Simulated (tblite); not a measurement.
# Run report: C$_{5}$H$_{14}$O$_{3}$Si$_{2}$, geometry relaxation (part 1 of 2)

- system: C$_{5}$H$_{14}$O$_{3}$Si$_{2}$, SMILES CC(=O)O[SiH2]O[SiH2]C(C)C
- method: GFN2-xTB geometry optimisation, gas phase (tblite 0.8.0)

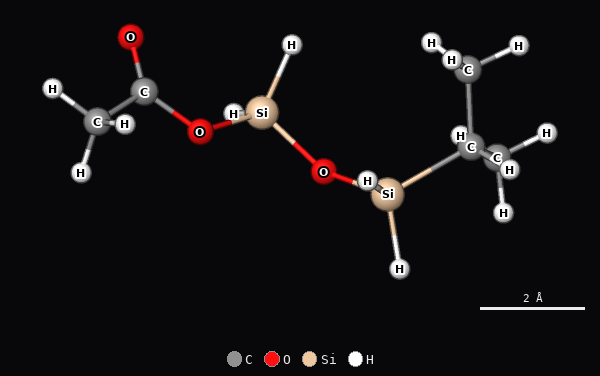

Fig. 1: The structure as given in the input (ball-and-stick view, seen at a tilt). Bond lengths as drawn: C–C 1.50 to 1.55 Å, C–H 1.09 to 1.11 Å, C–O 1.24 to 1.35 Å, C–Si 1.91 Å, H–Si 1.47 to 1.48 Å and O–Si 1.65 to 1.66 Å.

**Results in brief**

```tsv
quantity	value
outcome	converged
total energy	−916.6022 eV
hardware	1 CPU thread, shared host
wall time	3.7 s
peak memory	0.23 GiB
```

**The input**
```
{"job": {"xc": "GFN2-xTB", "basis": "xTB", "kind": "relax"}, "charge": 0, "multiplicity": 1}
C      4.772600    -0.000100    -0.498900
C      3.640800    -0.778600     0.110600
O      3.804800    -1.561800     1.058000
O      2.480700    -0.489000    -0.516200
Si     1.043000    -1.197500    -0.078800
O     -0.182800    -0.594400    -1.027700
Si    -1.066100     0.794700    -1.196700
C     -2.612300     0.830300    -0.083700
C     -2.293400     0.892100     1.411500
C     -3.577700    -0.345200    -0.354700
H      4.568800     1.070900    -0.387200
H      4.860200    -0.265200    -1.552000
H      5.696400    -0.236900     0.021300
H      0.732800    -0.901100     1.328700
H      1.111200    -2.651000    -0.299800
H     -0.216600     1.964200    -0.862600
H     -1.492700     0.912300    -2.604800
H     -3.148300     1.744900    -0.352300
H     -1.652000     1.752300     1.647500
H     -1.788400    -0.010800     1.765200
H     -3.220800     1.016700     2.000000
H     -4.485400    -0.244400     0.243300
H     -3.104800    -1.299400    -0.101300
H     -3.881700    -0.383300    -1.413000
```

The first line tells a small driver script what to run in tblite; the rest is the geometry in Å.

Command:
```bash
OMP_NUM_THREADS=1 python <driver script> task.json out
```

**What the program printed**
```
step      E/eV     max force
  0    -916.23483    3.284
  1    -916.31679    3.444
  2    -916.39550    0.502
  3    -916.41782    0.393
  4    -916.44037    0.422
  5    -916.45306    0.398
  6    -916.47349    0.388
  7    -916.48637    0.247
  8    -916.49585    0.228
  9    -916.50272    0.192
 10    -916.50915    0.215
 11    -916.51561    0.206
 12    -916.52225    0.183
 13    -916.52726    0.127
 14    -916.53047    0.117
 15    -916.53311    0.119
 16    -916.53592    0.120
 17    -916.53875    0.119
 18    -916.54128    0.120
 19    -916.54359    0.120
 20    -916.54620    0.118
 21    -916.54929    0.116
 22    -916.55220    0.108
 23    -916.55428    0.093
 24    -916.55571    0.077
 25    -916.55690    0.075
 26    -916.55806    0.073
 27    -916.55907    0.064
 28    -916.55993    0.060
 29    -916.56077    0.070
 30    -916.56161    0.080
 31    -916.56238    0.060
 32    -916.56307    0.048
 33    -916.56366    0.050
 34    -916.56415    0.049
 35    -916.56454    0.041
 36    -916.56492    0.049
 37    -916.56537    0.058
 38    -916.56589    0.052
 39    -916.56636    0.051
 40    -916.56675    0.052
 41    -916.56714    0.052
 42    -916.56761    0.069
 43    -916.56815    0.062
 44    -916.56863    0.040
 45    -916.56898    0.035
 46    -916.56898    0.035
 47    -916.56912    0.030
 48    -916.56946    0.068
 49    -916.56954    0.053
 50    -916.56963    0.038
 51    -916.56984    0.021
 52    -916.56990    0.021
 53    -916.57005    0.021
 54    -916.57012    0.020
 55    -916.57020    0.018
 56    -916.57028    0.019
 57    -916.57036    0.024
 58    -916.57044    0.022
 59    -916.57051    0.018
 60    -916.57058    0.018
 61    -916.57065    0.018
 62    -916.57071    0.017
 63    -916.57076    0.016
 64    -916.57082    0.014
 65    -916.57087    0.015
 66    -916.57093    0.017
 67    -916.57101    0.021
 68    -916.57111    0.025
 69    -916.57124    0.025
 70    -916.57137    0.022
 71    -916.57147    0.025
 72    -916.57155    0.028
 73    -916.57164    0.024
 74    -916.57173    0.022
 75    -916.57181    0.018
 76    -916.57188    0.018
 77    -916.57194    0.021
 78    -916.57202    0.022
 79    -916.57211    0.023
 80    -916.57220    0.024
 81    -916.57230    0.020
 82    -916.57240    0.030
 83    -916.57252    0.029
 84    -916.57266    0.040
 85    -916.57281    0.042
 86    -916.57296    0.031
 87    -916.57310    0.031
 88    -916.57322    0.033
 89    -916.57335    0.040
 90    -916.57351    0.041
 91    -916.57372    0.035
 92    -916.57394    0.034
 93    -916.57410    0.055
 94    -916.57416    0.053
 95    -916.57428    0.020
 96    -916.57437    0.029
 97    -916.57446    0.025
 98    -916.57453    0.020
 99    -916.57461    0.022
100    -916.57470    0.041
101    -916.57480    0.043
102    -916.57489    0.026
103    -916.57496    0.022
104    -916.57503    0.023
105    -916.57512    0.030
106    -916.57520    0.027
107    -916.57528    0.023
108    -916.57536    0.020
109    -916.57548    0.024
110    -916.57564    0.026
111    -916.57581    0.025
112    -916.57595    0.026
113    -916.57607    0.028
114    -916.57621    0.028
115    -916.57636    0.027
116    -916.57652    0.023
117    -916.57666    0.040
118    -916.57682    0.034
119    -916.57709    0.033
120    -916.57744    0.036
121    -916.57794    0.042
122    -916.57830    0.050
123    -916.57824    0.059
124    -916.57881    0.029
125    -916.57898    0.027
126    -916.57936    0.026
127    -916.57955    0.027
128    -916.57985    0.035
129    -916.58002    0.027
130    -916.58022    0.027
131    -916.58036    0.027
132    -916.58054    0.028
133    -916.58069    0.038
134    -916.58082    0.028
135    -916.58094    0.034
136    -916.58110    0.027
137    -916.58127    0.030
138    -916.58149    0.028
139    -916.58163    0.025
140    -916.58183    0.031
141    -916.58207    0.036
142    -916.58229    0.037
143    -916.58266    0.051
144    -916.58308    0.044
145    -916.58413    0.067
146    -916.58448    0.064
147    -916.58520    0.050
148    -916.58597    0.083
149    -916.58648    0.062
150    -916.58702    0.045
151    -916.58783    0.064
152    -916.58806    0.037
153    -916.58830    0.029
154    -916.58879    0.044
155    -916.58908    0.029
156    -916.58930    0.022
157    -916.58943    0.024
158    -916.58958    0.030
159    -916.58976    0.034
160    -916.58999    0.034
161    -916.59024    0.032
162    -916.59051    0.039
163    -916.59079    0.034
164    -916.59106    0.052
165    -916.59135    0.036
166    -916.59166    0.037
167    -916.59201    0.042
168    -916.59243    0.033
169    -916.59274    0.035
170    -916.59298    0.034
171    -916.59324    0.033
172    -916.59357    0.042
173    -916.59394    0.038
174    -916.59430    0.034
175    -916.59457    0.031
176    -916.59477    0.027
177    -916.59493    0.030
178    -916.59508    0.026
179    -916.59522    0.028
180    -916.59536    0.024
181    -916.59550    0.024
182    -916.59562    0.024
183    -916.59572    0.020
184    -916.59583    0.018
185    -916.59594    0.024
186    -916.59607    0.024
187    -916.59622    0.027
188    -916.59641    0.029
189    -916.59667    0.033
190    -916.59696    0.034
191    -916.59724    0.033
192    -916.59744    0.031
193    -916.59760    0.029
194    -916.59772    0.024
195    -916.59783    0.020
196    -916.59792    0.018
197    -916.59800    0.023
198    -916.59810    0.026
199    -916.59823    0.036
200    -916.59836    0.038
201    -916.59848    0.028
202    -916.59859    0.024
203    -916.59871    0.023
204    -916.59884    0.029
205    -916.59896    0.031
206    -916.59905    0.021
207    -916.59914    0.020
208    -916.59927    0.022
209    -916.59944    0.035
210    -916.59963    0.040
211    -916.59983    0.029
212    -916.60001    0.028
213    -916.60019    0.029
214    -916.60037    0.030
215    -916.60053    0.028
216    -916.60067    0.023
217    -916.60077    0.021
218    -916.60085    0.018
219    -916.60092    0.014
220    -916.60097    0.012
221    -916.60100    0.012
222    -916.60104    0.010
223    -916.60108    0.012
224    -916.60112    0.014
225    -916.60116    0.013
226    -916.60119    0.014
227    -916.60123    0.015
228    -916.60129    0.017
229    -916.60135    0.020
230    -916.60143    0.020
231    -916.60148    0.020
232    -916.60153    0.016
233    -916.60157    0.015
234    -916.60163    0.017
235    -916.60167    0.013
236    -916.60170    0.011
237    -916.60172    0.009
238    -916.60174    0.009
239    -916.60177    0.012
240    -916.60179    0.013
241    -916.60182    0.009
242    -916.60184    0.009
243    -916.60185    0.010
244    -916.60188    0.011
245    -916.60190    0.010
246    -916.60192    0.008
247    -916.60193    0.007
248    -916.60194    0.006
249    -916.60195    0.006
250    -916.60195    0.006
251    -916.60196    0.005
252    -916.60197    0.005
253    -916.60197    0.007
254    -916.60198    0.007
255    -916.60198    0.006
256    -916.60199    0.007
257    -916.60200    0.006
258    -916.60200    0.006
259    -916.60200    0.005
260    -916.60201    0.004
261    -916.60201    0.005
262    -916.60201    0.004
263    -916.60202    0.004
264    -916.60202    0.005
265    -916.60203    0.006
266    -916.60203    0.006
267    -916.60204    0.006
268    -916.60205    0.007
269    -916.60206    0.007
270    -916.60207    0.008
271    -916.60208    0.007
272    -916.60209    0.006
273    -916.60209    0.007
274    -916.60210    0.006
275    -916.60211    0.006
276    -916.60212    0.007
277    -916.60213    0.005
278    -916.60214    0.006
279    -916.60214    0.005
280    -916.60215    0.005
281    -916.60215    0.006
282    -916.60216    0.005
283    -916.60216    0.006
284    -916.60217    0.005
285    -916.60217    0.004
```

**Trajectory as extended XYZ (Å, eV, eV/Å), 9 of the 12 frames kept, from step=0 to step=285**
```
24
Properties=species:S:1:pos:R:3:forces:R:3 step=0 energy=-916.23483
C     4.7726   -0.0001   -0.4989    0.0620   0.1150   0.1870
C     3.6408   -0.7786    0.1106    0.3550  -1.1840   1.4820
O     3.8048   -1.5618    1.0580   -1.1060   1.8710  -2.4620
O     2.4807   -0.4890   -0.5162    0.3300  -0.6670   0.8960
Si    1.0430   -1.1975   -0.0788   -1.0260  -0.0960  -0.1660
O    -0.1828   -0.5944   -1.0277    0.8550   0.1640   0.6560
Si   -1.0661    0.7947   -1.1967    0.3830   0.0030  -0.1210
C    -2.6123    0.8303   -0.0837   -0.2980  -0.4980   0.0710
C    -2.2934    0.8921    1.4115   -0.1480   0.3110   0.3810
C    -3.5777   -0.3452   -0.3547    0.1330   0.0360  -0.2390
H     4.5688    1.0709   -0.3872    0.0110  -0.2570  -0.2140
H     4.8602   -0.2652   -1.5520   -0.0350   0.1780   0.0630
H     5.6964   -0.2369    0.0213    0.0290  -0.0330  -0.0300
H     0.7328   -0.9011    1.3287    0.1440   0.0840  -0.2690
H     1.1112   -2.6510   -0.2998   -0.0650   0.3930  -0.1940
H    -0.2166    1.9642   -0.8626   -0.1240  -0.2530  -0.0330
H    -1.4927    0.9123   -2.6048    0.1860  -0.2720   0.1810
H    -3.1483    1.7449   -0.3523   -0.0330   0.0680   0.0670
H    -1.6520    1.7523    1.6475   -0.1380  -0.2470  -0.1430
H    -1.7884   -0.0108    1.7652   -0.1090   0.1120  -0.1880
H    -3.2208    1.0167    2.0000    0.3490  -0.1220  -0.2590
H    -4.4854   -0.2444    0.2433    0.1000   0.0140   0.0000
H    -3.1048   -1.2994   -0.1013   -0.0570   0.2170  -0.0600
H    -3.8817   -0.3833   -1.4130    0.2030   0.0610   0.3950
24
Properties=species:S:1:pos:R:3:forces:R:3 step=25 energy=-916.55690
C     4.7226   -0.0013   -0.5021   -0.0030  -0.0030  -0.0040
C     3.5738   -0.7750    0.0913    0.0540   0.0290  -0.0440
O     3.6731   -1.5913    0.9682    0.0280   0.0240  -0.0550
O     2.4077   -0.4669   -0.4626    0.0190  -0.0400   0.0330
Si    1.0047   -1.2080    0.0298    0.0210   0.0200   0.0200
O    -0.1376   -0.4471   -0.8044    0.0010   0.0390   0.0020
Si   -1.0460    0.8482   -1.1884   -0.0370   0.0340   0.0380
C    -2.6137    0.8550   -0.0920   -0.0240  -0.0110   0.0180
C    -2.2744    0.8931    1.3989    0.0180   0.0050   0.0040
C    -3.5192   -0.3425   -0.3718   -0.0120  -0.0250  -0.0160
H     4.5254    1.0668   -0.4227   -0.0150  -0.0590   0.0070
H     4.8115   -0.2474   -1.5598   -0.0260   0.0020   0.0550
H     5.6478   -0.2501    0.0120   -0.0590  -0.0010  -0.0090
H     0.8481   -0.9814    1.4567   -0.0350  -0.0150   0.0280
H     0.9798   -2.5817   -0.4410    0.0200  -0.0040   0.0040
H    -0.3003    2.0814   -0.9272    0.0470   0.0010  -0.0310
H    -1.3240    0.6433   -2.6093   -0.0280   0.0020   0.0370
H    -3.1824    1.7627   -0.3242    0.0080  -0.0120  -0.0170
H    -1.6332    1.7381    1.6367    0.0120   0.0390  -0.0100
H    -1.7577   -0.0189    1.6912    0.0080  -0.0070  -0.0170
H    -3.1825    0.9769    1.9959    0.0030  -0.0110  -0.0070
H    -4.4258   -0.2884    0.2310    0.0090  -0.0080  -0.0100
H    -3.0043   -1.2701   -0.1304    0.0200  -0.0040   0.0000
H    -3.8051   -0.3758   -1.4197   -0.0300   0.0040  -0.0280
```

Hardware: one thread of Intel Xeon Platinum 8375C. The machine was shared with other jobs.
